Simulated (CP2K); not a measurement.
# PM6 run of C4H4F2 (SMILES FC1(F)C=CC1)

Aim: the vertical electron affinity of C4H4F2 at PM6, from 2 runs. 

The calculation is run with CP2K 2026.2.

3 further runs of the same task are left out: 1 that didn't finish, 2 set aside as unsound or not needed.

### 1 The system as given

C4H4F2 has 10 atoms, charge 0, and is taken as a singlet. As SMILES, `FC1(F)C=CC1`. The shape is that of a PBE0-D4/def2-TZVP optimisation.

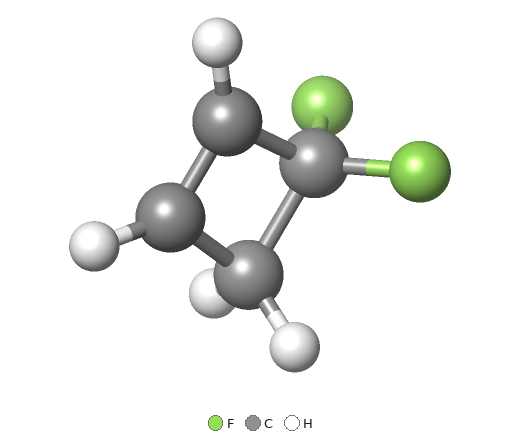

Viewed from a chosen angle; fluorine green, carbon grey, hydrogen white.

### 2 Energy and forces at PM6

Input file cp2k_ase.py:

```python
import numpy as np
from ase import Atoms
from ase.calculators.cp2k import CP2K

atoms = Atoms(['F', 'C', 'F', 'C', 'C', 'C', 'H', 'H', 'H', 'H'],
              positions=[(-1.910600, -0.606500, 0.292400),
                         (-0.557400, -0.664200, 0.268500),
                         (-0.218200, -1.805400, 0.914800),
                         (0.088600, -0.447100, -1.069400),
                         (0.711900, 0.652300, -0.645700),
                         (0.162900, 0.610300, 0.765400),
                         (0.043200, -0.994600, -2.001200),
                         (1.384300, 1.350100, -1.128900),
                         (0.888700, 0.431400, 1.560900),
                         (-0.510200, 1.422700, 1.046000)])
atoms.set_cell([13.3, 13.2, 13.6])
atoms.center()
cp2k_input = """
&FORCE_EVAL
  METHOD Quickstep
  &DFT
    CHARGE 0
    MULTIPLICITY 1
    &QS
      METHOD PM6
      EPS_DEFAULT 1.0E-10
      &SE
        &COULOMB
          CUTOFF [angstrom] 50
          RC_RANGE [angstrom] 0
        &END COULOMB
        &EXCHANGE
          CUTOFF [angstrom] 50
          RC_RANGE [angstrom] 0
        &END EXCHANGE
      &END SE
    &END QS
    # cluster boundary conditions
    &POISSON
      PERIODIC NONE
      POISSON_SOLVER ANALYTIC
    &END POISSON
    # self-consistent field
    &SCF
      SCF_GUESS ATOMIC
      EPS_SCF 1.0E-06
      MAX_SCF 80
      &DIAGONALIZATION
        ALGORITHM STANDARD
      &END DIAGONALIZATION
      &MIXING
        METHOD DIRECT_P_MIXING
        ALPHA 0.4
      &END MIXING
    &END SCF
    # extra output
    &PRINT
      &MOMENTS
        PERIODIC F
        REFERENCE COM
        MAX_MOMENT 1
      &END MOMENTS
      &MO ON
        ENERGIES T
        OCCUPATION_NUMBERS T
        NDIGITS 6
        &EACH
          QS_SCF 0
        &END EACH
        ADD_LAST NUMERIC
      &END MO
      &HIRSHFELD OFF
      &END HIRSHFELD
    &END PRINT
  &END DFT
  # structure
  &SUBSYS
  &END SUBSYS
&END FORCE_EVAL
"""
calculator = CP2K(command="cp2k.psmp -s", label="job", inp=cp2k_input, basis_set=None, basis_set_file=None, potential_file=None, pseudo_potential=None, xc=None, cutoff=None, max_scf=None, charge=None, uks=False,
            force_eval_method=None, print_level="LOW", poisson_solver=None, stress_tensor=False)
atoms.calc = calculator
print("E / eV:", round(atoms.get_potential_energy(), 6))
forces = atoms.get_forces()
print(np.array2string(forces, precision=5, suppress_small=True))
print("largest force / (eV/A): %.4f" % np.linalg.norm(forces, axis=1).max())
```

On the command line:

```
$ OMP_NUM_THREADS=1 python cp2k_ase.py
```

Standard output:

```text
E / eV: -1485.283436
[[ 0.54034 -0.47721  0.21039]
 [-0.84234 -0.91498  0.5299 ]
 [-0.6278   0.34975 -0.21896]
 [ 0.00851 -0.73115 -1.43415]
 [ 0.9063   1.0273  -0.48363]
 [ 0.10181  0.30293  0.30032]
 [-0.07334  0.11136  0.4151 ]
 [-0.22318 -0.12447  0.36646]
 [ 0.15257  0.19475  0.17514]
 [ 0.05712  0.26172  0.13942]]
largest force / (eV/A): 1.6098
```

job.out:

```text
CP2K| version string:                                       CP2K version 2026.2
 CP2K| Input file name                                                   job.inp

 GLOBAL| Basis set file name                                           BASIS_SET
 GLOBAL| Potential file name                                           POTENTIAL
 GLOBAL| Coordinate file name                                      __STD_INPUT__
 GLOBAL| Method name                                                        CP2K
 GLOBAL| Project name                                                        job
 GLOBAL| Run type                                                   ENERGY_FORCE
 GLOBAL| FFT library                                                       FFTW3
 GLOBAL| Diagonalization library                                       ScaLAPACK
 GLOBAL| Global print level                                                  LOW
 GLOBAL| Total number of message passing processes                             1
 GLOBAL| Number of threads for this process                                    1
 GLOBAL| CPU model name                                                  UNKNOWN

 GENERATE|  Preliminary Number of Bonds generated:                             0
 GENERATE|  Achieved consistency in connectivity generation.

 *** WARNING in qs_kind_types.F:2264 :: Information provided in the input ***
[... 5 lines left out ...]
 *** WARNING in qs_kind_types.F:2264 :: Information provided in the input ***
[... 77 lines left out ...]
  *** SCF run converged in    20 steps ***
[... 9 lines left out ...]
  Heat of formation [kcal/mol]:                               -65.87084898690821
[... 13 lines left out ...]
 SE_DIPOLE| Moment [a.u.]          -0.59607343      -0.72117220       0.23195537
[... 1 line left out ...]
 SE_DIPOLE| Derivative [a.u.]       0.00000000       0.00000000       0.00000000
[... 27 lines left out ...]
 -------------------------------------------------------------------------------
```

It took 1.2 s on 1 thread of Arm Neoverse N1, shared host; peak memory 0.14 GiB.

### 3 The doublet anion at the same level

Input file calc.py:

```python
import numpy as np
from ase import Atoms
from ase.calculators.cp2k import CP2K

atoms = Atoms(['F', 'C', 'F', 'C', 'C', 'C', 'H', 'H', 'H', 'H'],
              positions=[(-1.910600, -0.606500, 0.292400),
                         (-0.557400, -0.664200, 0.268500),
                         (-0.218200, -1.805400, 0.914800),
                         (0.088600, -0.447100, -1.069400),
                         (0.711900, 0.652300, -0.645700),
                         (0.162900, 0.610300, 0.765400),
                         (0.043200, -0.994600, -2.001200),
                         (1.384300, 1.350100, -1.128900),
                         (0.888700, 0.431400, 1.560900),
                         (-0.510200, 1.422700, 1.046000)])
atoms.set_cell([13.3, 13.2, 13.6])
atoms.center()
inp = """
&FORCE_EVAL
  METHOD QS
  &DFT
    CHARGE -1
    MULTIPLICITY 2
    UKS T
    &QS
      METHOD PM6
      EPS_DEFAULT 1.0E-10
      &SE
        &COULOMB
          CUTOFF [angstrom] 50
          RC_RANGE [angstrom] 0
        &END COULOMB
        &EXCHANGE
          CUTOFF [angstrom] 50
          RC_RANGE [angstrom] 0
        &END EXCHANGE
      &END SE
    &END QS
    &POISSON
      PERIODIC NONE
      POISSON_SOLVER ANALYTIC
    &END POISSON
    &SCF
      SCF_GUESS ATOMIC
      EPS_SCF 1.0E-06
      MAX_SCF 150
      ADDED_MOS 8
      &DIAGONALIZATION
        ALGORITHM STANDARD
      &END DIAGONALIZATION
      &MIXING
        METHOD DIRECT_P_MIXING
        ALPHA 0.4
      &END MIXING
    &END SCF
    &PRINT
      &MOMENTS
        PERIODIC F
        REFERENCE COM
        MAX_MOMENT 1
      &END MOMENTS
      &MO ON
        ENERGIES T
        OCCUPATION_NUMBERS T
        NDIGITS 6
        &EACH
          QS_SCF 0
        &END EACH
        ADD_LAST NUMERIC
      &END MO
      &HIRSHFELD OFF
      &END HIRSHFELD
    &END PRINT
  &END DFT
  ! atoms, cell and kinds
  &SUBSYS
  &END SUBSYS
&END FORCE_EVAL
"""
calc = CP2K(command="cp2k.psmp -s", label="molecule", inp=inp, basis_set=None, basis_set_file=None, potential_file=None, pseudo_potential=None, xc=None, cutoff=None, max_scf=None, charge=None, uks=False,
            force_eval_method=None, print_level="LOW", poisson_solver=None, stress_tensor=False)
atoms.calc = calc
print("E / eV:", round(atoms.get_potential_energy(), 6))
forces = atoms.get_forces()
print(np.array2string(forces, precision=5, suppress_small=True))
print("largest force / (eV/A): %.4f" % np.linalg.norm(forces, axis=1).max())
```

On the command line:

```
$ OMP_NUM_THREADS=1 python calc.py
```

Standard output:

```text
E / eV: -1485.598163
[[-0.40823 -0.66536  0.58489]
 [ 1.06717  0.45539 -2.02144]
 [-0.74869 -0.42478  0.45999]
 [-2.21907 -4.06824 -1.8073 ]
 [ 2.68733  4.03709  0.47295]
 [ 0.03906  0.45959  0.77244]
 [-0.05347  0.38602  0.88991]
 [-0.54404 -0.44918  0.61325]
 [ 0.06137  0.15534  0.00741]
 [ 0.11857  0.11413  0.0279 ]]
largest force / (eV/A): 4.9741
```

molecule.out:

```text
CP2K| version string:                                       CP2K version 2026.2
 CP2K| Input file name                                              molecule.inp

 GLOBAL| Basis set file name                                           BASIS_SET
 GLOBAL| Potential file name                                           POTENTIAL
 GLOBAL| Coordinate file name                                      __STD_INPUT__
 GLOBAL| Method name                                                        CP2K
 GLOBAL| Project name                                                   molecule
 GLOBAL| Run type                                                   ENERGY_FORCE
 GLOBAL| FFT library                                                       FFTW3
 GLOBAL| Diagonalization library                                       ScaLAPACK
 GLOBAL| Global print level                                                  LOW
 GLOBAL| Total number of message passing processes                             1
 GLOBAL| Number of threads for this process                                    1
 GLOBAL| CPU model name                                                  UNKNOWN

 GENERATE|  Preliminary Number of Bonds generated:                             0
 GENERATE|  Achieved consistency in connectivity generation.

 *** WARNING in qs_kind_types.F:2264 :: Information provided in the input ***
[... 5 lines left out ...]
 *** WARNING in qs_kind_types.F:2264 :: Information provided in the input ***
[... 84 lines left out ...]
  *** SCF run converged in    18 steps ***
[... 9 lines left out ...]
  Heat of formation [kcal/mol]:                               -73.12862126413033
[... 26 lines left out ...]
 SE_DIPOLE| Moment [a.u.]           0.48157352       0.12207441      -1.07326991
[... 1 line left out ...]
 SE_DIPOLE| Derivative [a.u.]       0.00000000       0.00000000       0.00000000
[... 27 lines left out ...]
 -------------------------------------------------------------------------------
```

It took 1.2 s on 1 thread of Arm Neoverse N1, shared host; peak memory 0.14 GiB.

### 4 Outcome

At PM6:

| quantity | value |
| --- | --- |
| singlet C4H4F2: total energy | -54.58316 Eh |
| singlet C4H4F2: dipole moment | 2.45 D |
| singlet C4H4F2: HOMO energy | -10.95 eV |
| singlet C4H4F2: heat of formation | -65.9 kcal/mol |
| doublet anion: total energy | -54.59473 Eh |
| doublet anion: HOMO energy (highest over α and β) | -0.82 eV |
| doublet anion: LUMO energy (lowest over α and β) | 7.87 eV |
| doublet anion: heat of formation | -73.1 kcal/mol |
| vertical electron affinity (to the doublet anion) | 0.315 eV |

At fixed nuclei the extra electron is bound by 0.31 eV (7.3 kcal/mol). A minimal valence basis can't be trusted even for the sign of an electron affinity.
